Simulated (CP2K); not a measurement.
**GFN1-xTB run of LiF (SMILES [Li][F])**

Aim: the vertical singlet–triplet gap of LiF at GFN1-xTB, from 2 runs. 

Program for the calculation: CP2K 2026.2.

6 further runs of the same task are left out: 4 that didn't finish, 2 set aside as unsound or not needed.

## Step 1: Starting point

LiF has 2 atoms, charge 0, and is taken as a singlet. SMILES: `[Li][F]`. The coordinates come from a PBE0-D4/def2-TZVP relaxation.

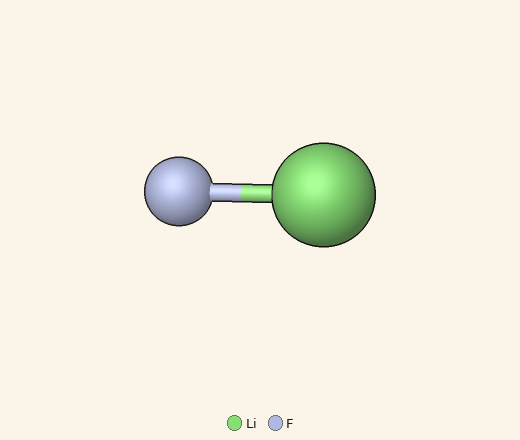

The structure, seen from a chosen angle (lithium green, fluorine light blue).

## Step 2: The energy at GFN1-xTB

gas.inp reads:

```
&GLOBAL
  PROJECT gas
  RUN_TYPE ENERGY
  PRINT_LEVEL MEDIUM
&END GLOBAL
&FORCE_EVAL
  METHOD Quickstep
  &DFT
    &QS
      METHOD XTB
      EPS_DEFAULT 1.0E-10
      &XTB
        GFN_TYPE 1
        CHECK_ATOMIC_CHARGES F
      &END XTB
    &END QS
    &POISSON
      PERIODIC NONE
      POISSON_SOLVER ANALYTIC
    &END POISSON
    &SCF
      SCF_GUESS ATOMIC
      EPS_SCF 1.0E-06
      MAX_SCF 80
      &DIAGONALIZATION
        ALGORITHM STANDARD
      &END DIAGONALIZATION
      &MIXING
        METHOD BROYDEN_MIXING
        ALPHA 0.3
        NBUFFER 8
      &END MIXING
    &END SCF
    &PRINT
      &MOMENTS
        PERIODIC F
        REFERENCE COM
        MAX_MOMENT 1
      &END MOMENTS
      &MO ON
        ENERGIES T
        OCCUPATION_NUMBERS T
        NDIGITS 6
        &EACH
          QS_SCF 0
        &END EACH
        ADD_LAST NUMERIC
      &END MO
      &HIRSHFELD OFF
      &END HIRSHFELD
    &END PRINT
  &END DFT
  &SUBSYS
    &CELL
      ABC 11.3 10.4 10.7
      PERIODIC NONE
    &END CELL
    &COORD
      Li    -0.664430     0.218370    -0.344950
      F      0.664430    -0.218370     0.344950
    &END COORD
    &TOPOLOGY
      &CENTER_COORDINATES
      &END CENTER_COORDINATES
    &END TOPOLOGY
  &END SUBSYS
&END FORCE_EVAL
```

Started as:

```bash
$ OMP_NUM_THREADS=1 cp2k.psmp gas.inp > gas.out
```

Output:

```text
CP2K| version string:                                       CP2K version 2026.2
[...]
 GLOBAL| Method name                                                        CP2K
[...]
 GLOBAL| Run type                                                         ENERGY
[...]
                             - Atoms:                                          2
[...]
                             - Spherical basis functions:                      8
[...]
 Number of electrons:                                                          8
[...]
     1 NoMix/Diag. 0.30E+00    0.0     0.64906235        -5.4678944080 -5.47E+00
[...]
    17 Broy./Diag. 0.30E+00    0.0     0.00000059        -5.5211477293  9.33E-06
  *** SCF run converged in    17 steps ***
[...]
 TB_DIPOLE| Moment [Debye]         -3.51380474       1.15483880      -1.82425078
 TB_DIPOLE| Derivative [a.u.]       0.00000000       0.00000000       0.00000000
[...]
 ENERGY| Total FORCE_EVAL ( QS ) energy [hartree]             -5.521147729326875
[...]
```

It took 0.26 s on 1 thread of Arm Neoverse V2, shared host.

## Step 3: The triplet

gas.inp reads:

```
&GLOBAL
    PROJECT gas
    RUN_TYPE ENERGY
    PRINT_LEVEL MEDIUM
&END

&FORCE_EVAL
    METHOD QS
    &DFT
        MULTIPLICITY 3
        UKS T
        ! Quickstep
        &QS
            METHOD XTB
            EPS_DEFAULT 1.0E-10
            &XTB
                GFN_TYPE 1
                CHECK_ATOMIC_CHARGES F
            &END
        &END
        ! cluster boundary conditions
        &POISSON
            PERIODIC NONE
            POISSON_SOLVER ANALYTIC
        &END
        &SCF
            SCF_GUESS ATOMIC
            EPS_SCF 1.0E-06
            MAX_SCF 80
            &DIAGONALIZATION
                ALGORITHM STANDARD
            &END
            &MIXING
                METHOD BROYDEN_MIXING
                ALPHA 0.3
                NBUFFER 8
            &END
        &END
        &PRINT
            &MOMENTS
                PERIODIC F
                REFERENCE COM
                MAX_MOMENT 1
            &END
            &MO ON
                ENERGIES T
                OCCUPATION_NUMBERS T
                NDIGITS 6
                &EACH
                    QS_SCF 0
                &END
                ADD_LAST NUMERIC
            &END
            &HIRSHFELD OFF
            &END
        &END
    &END
    ! atoms, cell and kinds
    &SUBSYS
        ! box in angstrom
        &CELL
            ABC 11.3 10.4 10.7
            PERIODIC NONE
        &END
        &COORD
            Li    -0.664430     0.218370    -0.344950
            F      0.664430    -0.218370     0.344950
        &END
        &TOPOLOGY
            &CENTER_COORDINATES
            &END
        &END
    &END
&END
```

Started as:

```bash
$ OMP_NUM_THREADS=1 cp2k.psmp -i gas.inp > gas.out 2>&1
```

Output:

```text
CP2K| version string:                                       CP2K version 2026.2
[...]
 GLOBAL| Method name                                                        CP2K
[...]
 GLOBAL| Run type                                                         ENERGY
[...]
                             - Atoms:                                          2
[...]
                             - Spherical basis functions:                      8
[...]
 Number of electrons:                                                          5
[...]
     1 NoMix/Diag. 0.30E+00    0.0     0.01314217        -5.2441921296 -5.24E+00
[...]
     7 Broy./Diag. 0.30E+00    0.0     0.00000080        -5.2447730056 -1.40E-06
  *** SCF run converged in     7 steps ***
[...]
 TB_DIPOLE| Moment [Debye]          0.52589749      -0.17284023       0.27302852
 TB_DIPOLE| Derivative [a.u.]       0.00000000       0.00000000       0.00000000
[...]
 ENERGY| Total FORCE_EVAL ( QS ) energy [hartree]             -5.244773005588298
[...]
```

It took 0.26 s on 1 thread of Arm Neoverse V2, shared host.

## Step 4: What came out

At GFN1-xTB:

| quantity | value |
| --- | --- |
| singlet: total energy | -5.52115 Eh |
| singlet: dipole moment (from atomic charges alone) | 4.12 D |
| singlet: HOMO energy | -11.53 eV |
| singlet: dispersion energy | -0.22 kJ/mol |
| triplet: total energy | -5.24477 Eh |
| triplet: dipole moment (from atomic charges alone) | 0.62 D |
| triplet: HOMO energy (highest over α and β) | -6.79 eV |
| triplet: dispersion energy | -0.22 kJ/mol |
| vertical energy of the triplet above the singlet | 7.521 eV |

**Reading.** The method runs without spin polarisation, so open shells lack the exchange term that lowers high spin: such gaps come out too high and can have the wrong sign. At this shape the triplet lies 7.52 eV (726 kJ/mol) above the singlet. The dipole (singlet) comes from point charges on the atoms alone, without atomic dipoles, so it is partial. The dipole (triplet) comes from point charges on the atoms alone, without atomic dipoles, so it is partial.
